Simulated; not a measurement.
C$_{2}$H$_{7}$BOSi: several calculations on one system

**1. Relaxation**

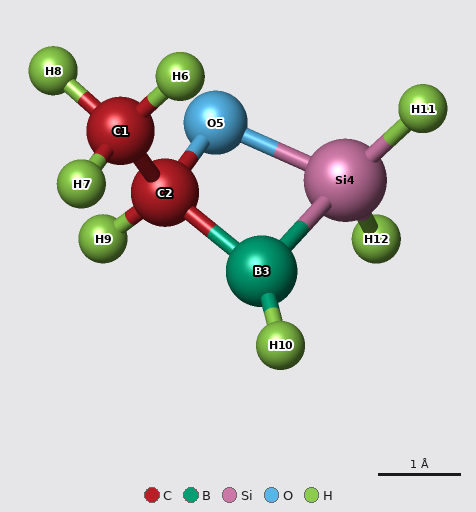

C$_{2}$H$_{7}$BOSi, before the relaxation. A ball-and-stick model, seen at a tilt.

The run was meant to prepare an end point of a later path (torsion) calculation, from a guessed geometry; whether the relaxed structure still is that end point isn't judged here.

Theory: RKS B3LYP-D4/STO-3G.

The input:
```yaml
crystal:
  periodic: [false, false, false]
  atoms:
    - { symbol: C, position_ang: [-1.4045, 0.7367, -0.1953] }
    - { symbol: C, position_ang: [-0.2363, -0.0284, -0.6484] }
    - { symbol: B, position_ang: [0.086, -1.2133, 0.3772] }
    - { symbol: Si, position_ang: [1.8241, -0.2154, 0.4952] }
    - { symbol: O, position_ang: [0.9311, 0.7633, -0.6304] }
    - { symbol: H, position_ang: [-1.2963, 1.228, 0.8043] }
    - { symbol: H, position_ang: [-2.3282, 0.1354, -0.1886] }
    - { symbol: H, position_ang: [-1.5881, 1.6294, -0.9298] }
    - { symbol: H, position_ang: [-0.3836, -0.4178, -1.6278] }
    - { symbol: H, position_ang: [-0.376, -2.1917, 0.851] }
    - { symbol: H, position_ang: [1.9359, 0.4315, 1.8206] }
    - { symbol: H, position_ang: [2.9127, -0.913, -0.0939] }
basis:
  gaussian: { orbitals: STO-3G }
hamiltonian:
  xc: b3lyp
  dispersion: d4
relax:
  f_tol: 0.015
  max_steps: 40
```

Launched with:
```bash
dft run input.yaml --threads 1 --pin off --max-ram 2048MiB --backend cpu --events-out ev --progress --plain --runs-dir out
```

**Predict the outcome.**

The energy falls by 38.4 kcal/mol in 23 accepted moves (25 points after the start). The largest force component goes from 4.4 to 0.0082 eV/Å. The line search rejected the trial steps at points 20, 24 of the run, counted from 0. The forces were under the threshold at step 21 (counted from 0), but the run went on from there. H10 moves most after the best rigid fit: 1.22 Å. By element the largest moves are H 1.22 Å, O 1.10 Å, C 0.48 Å, Si 0.42 Å, B 0.37 Å. Near-neighbour distances that change, for instance: B3–O5 2.374 → 1.643 Å, C2–O5 1.411 → 1.535 Å, B3–Si4 2.008 → 1.901 Å, Si4–O5 1.738 → 1.841 Å. Among the angles between lasting bonds that change: B3–C2–O5 103.9° → 64.0°, B3–Si4–O5 78.3° → 52.1°, C1–C2–B3 110.4° → 131.1°. The run took 2.7 min on 1 thread of Intel(R) Xeon(R) Processor @ 2.50GHz (Skylake/Cascade Lake), with other jobs on the host, peak memory 0.15 GiB.

Final geometry:

```xyz
12

C    -1.2571    0.9631   -0.0535
C    -0.6027   -0.3318   -0.5905
B     0.2588   -1.4218    0.1254
Si    1.5579   -0.2239    0.8251
O     0.9022   -0.3050   -0.8937
H    -0.8739    1.2558    0.9337
H    -2.3390    0.7795    0.0409
H    -1.1151    1.8044   -0.7521
H    -1.0956   -0.6525   -1.5278
H     0.2977   -2.5656   -0.0904
H     1.3690    1.1115    1.3515
H     2.9746   -0.4690    0.6653
```

After the run, drawn alike:

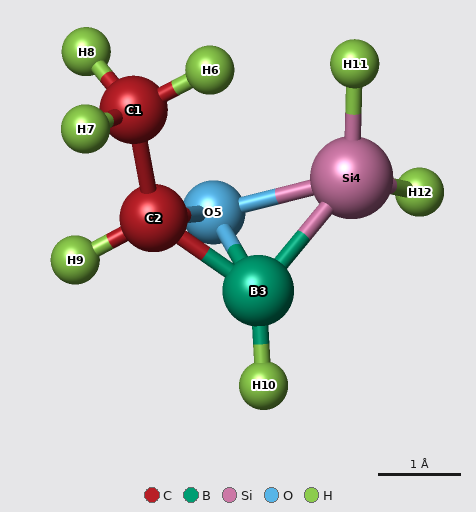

Limits of the set-up: STO-3G is a minimal basis, so the numbers are rough.

**2. Relaxation**

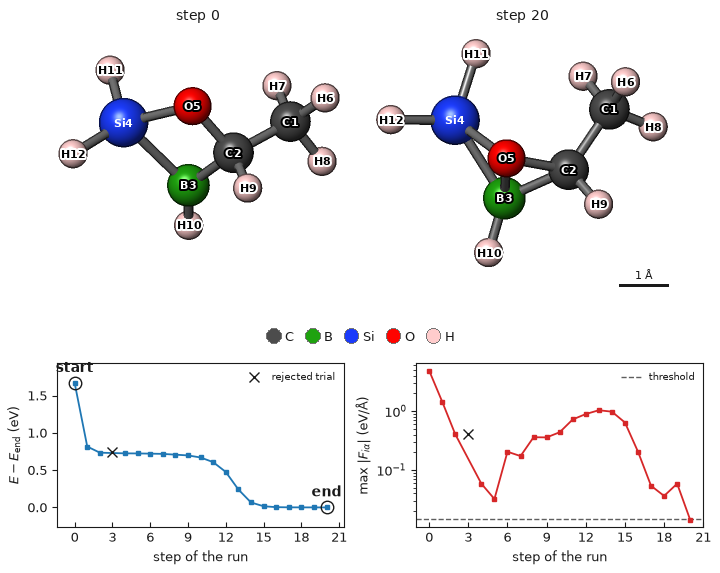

First and last geometry of a relaxation of C$_{2}$H$_{7}$BOSi, with the history of the run. A ball-and-stick model, seen at a tilt.

The run was meant to prepare an end point of a later path (torsion) calculation, from a guessed geometry; whether the relaxed structure still is that end point isn't judged here.

Theory: RKS B3LYP-D4/STO-3G.

The input:
```yaml
crystal:
  periodic: [false, false, false]
  atoms:
    - { symbol: C, position_ang: [-1.4045, 0.7367, -0.1953] }
    - { symbol: C, position_ang: [-0.2363, -0.0284, -0.6484] }
    - { symbol: B, position_ang: [-0.51169, -0.6646, -2.09032] }
    - { symbol: Si, position_ang: [-0.18072, -2.35555, -1.05986] }
    - { symbol: O, position_ang: [-0.00688, -1.14795, 0.17859] }
    - { symbol: H, position_ang: [-1.2963, 1.228, 0.8043] }
    - { symbol: H, position_ang: [-2.3282, 0.1354, -0.1886] }
    - { symbol: H, position_ang: [-1.5881, 1.6294, -0.9298] }
    - { symbol: H, position_ang: [0.6384, 0.57728, -0.67314] }
    - { symbol: H, position_ang: [-0.76076, -0.37532, -3.20812] }
    - { symbol: H, position_ang: [-1.44634, -3.10847, -0.92207] }
    - { symbol: H, position_ang: [1.03921, -2.99521, -1.4082] }
basis:
  gaussian: { orbitals: STO-3G }
hamiltonian:
  xc: b3lyp
  dispersion: d4
relax:
  f_tol: 0.015
  max_steps: 40
```

Run as
```bash
dft run input.yaml --threads 1 --pin off --max-ram 2048MiB --backend cpu --events-out ev --progress --plain --runs-dir out
```

Did the run converge, and what did it change?

It converged. The energy falls by 1.668 eV in 19 accepted moves (20 points after the start). The largest force component goes from 4.9 to 0.014 eV/Å. The line search rejected the trial step at point 3 of the run, counted from 0. The atom that moves furthest after the best rigid fit is H10 (1.26 Å). By element the largest moves are H 1.26 Å, O 1.09 Å, C 0.50 Å, Si 0.43 Å, B 0.40 Å. Some distances before and after: B3–O5 2.374 → 1.644 Å, C2–O5 1.411 → 1.535 Å, B3–Si4 2.008 → 1.900 Å, Si4–O5 1.738 → 1.841 Å. Bond angles that change, for instance: B3–C2–O5 103.9° → 64.1°, B3–Si4–O5 78.3° → 52.1°, C1–C2–B3 110.4° → 131.1°. Cost: 2.1 min on 1 thread of Intel(R) Xeon(R) Processor @ 2.50GHz (Skylake/Cascade Lake), on a shared host, peak memory 0.16 GiB.

Limits of the set-up: STO-3G is a minimal basis, so the numbers are rough.

**3. Path**

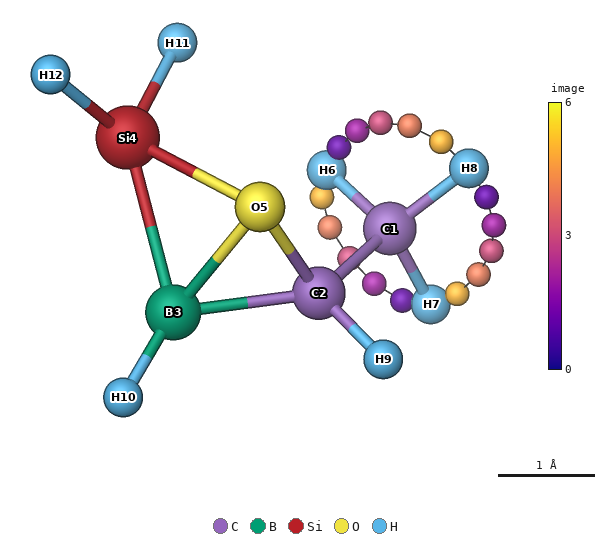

A nudged-elastic-band calculation for C$_{2}$H$_{7}$BOSi. Images are numbered from 0 (start) to 6 (end). The start is drawn whole; smaller spheres mark the moving atoms (H) in the later images, joined by lines and coloured by the number of the image. A ball-and-stick model, seen at a tilt.

All numbers below come from RKS B3LYP-D4/STO-3G. Settings: 5 movable images; climbing image; force threshold 0.05 eV/Å; iteration limit 49; starting path by image-dependent pair potential.

**What moves, how far, and at what cost in energy?**

The motion is a rotation about the C1–C2 bond by about 120°. No bond forms or breaks between the ends. Bond angles that change up to the highest image, for instance: C2–C1–H7 107.8° → 110.7°. The barrier is about 0.066 eV in both directions, with image 3 at the top; the ends have the same energy. The band converged in 4 iterations. The largest component of the band force went from 0.73 to 0.029 eV/Å. The climbing image converged on the top of the path. Its vibrational analysis gives one imaginary mode (170i cm⁻¹), as a transition state must have.

Limits of the set-up: STO-3G is a minimal basis, so the numbers are rough.
